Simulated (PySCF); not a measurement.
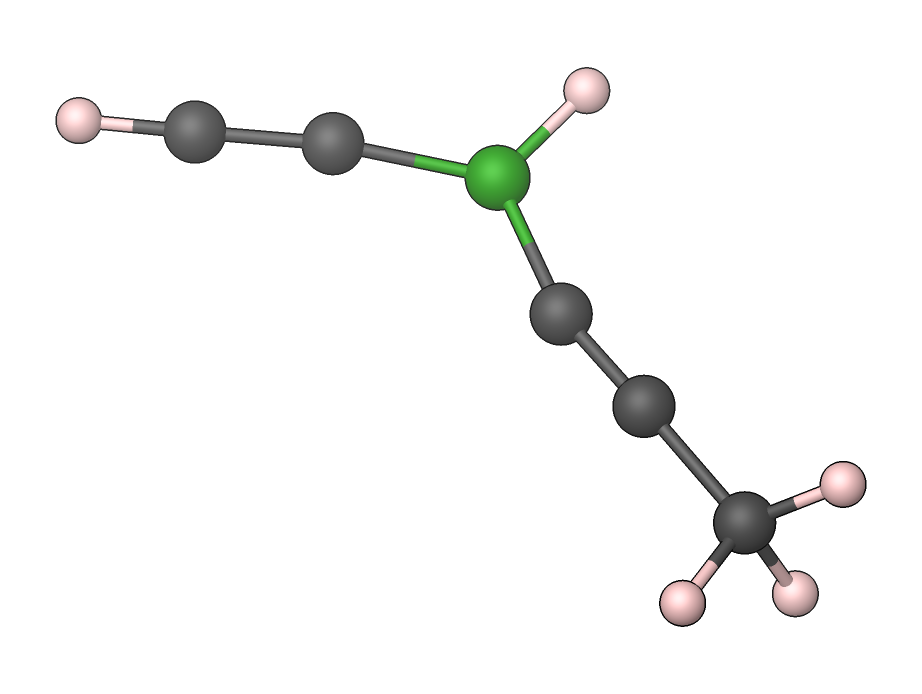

Ball-and-stick drawing of a structure. Colours: carbon dark grey, boron green, hydrogen pink.

Geometry: a frame of a GFN2-xTB molecular-dynamics simulation, not a minimum.

What is the molecular formula?

C5H5B, 11 atoms: 5 carbon, 5 hydrogen and 1 boron.

Does it have rings?

It has no ring.

Give a SMILES string for it.

C#CBC#CC

Name some functional groups or characteristic bonds that it holds.

Among them: alkyne, B–H bond.

Timing: the PBE0/pcSseg-1 NMR shielding run behind this (11 atoms in its input) took 22 s of wall time on one thread (processor not recorded).
